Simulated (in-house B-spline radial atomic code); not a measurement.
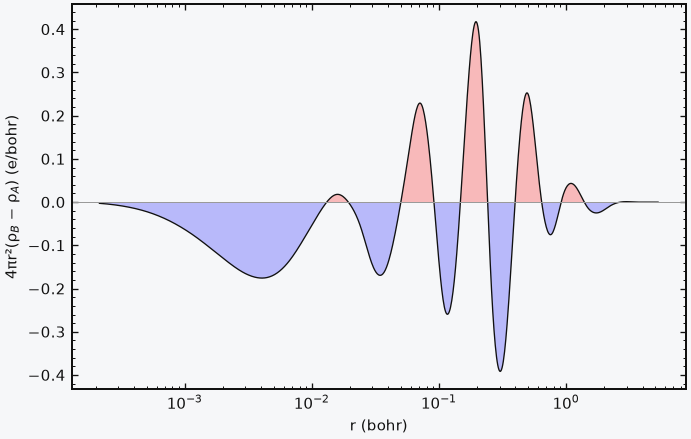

The plutonium ion Pu⁸⁺ in [Xe] 4f14 5d10 5f3 6s2 6p3 (high spin) was computed by two methods: AM05; r2SCAN. Both runs are scalar-relativistic, spin-polarised and spherical. Computed with an in-house B-spline radial code.

The plot shows the radial density of run B less that of run A; on the logarithmic r axis, areas aren't charges.

A is r2SCAN and B is AM05.

> Where does the charge move between the methods?

B holds 0.081 electrons more than A where the difference is positive (most at r = 0.20 bohr) and as many fewer where it is negative (most at r = 0.30 bohr), out of 86 electrons.

Timing: of two timed runs behind this, the shorter took 0.26 s of wall time and the longer 0.4 s, on one thread (processor not recorded).
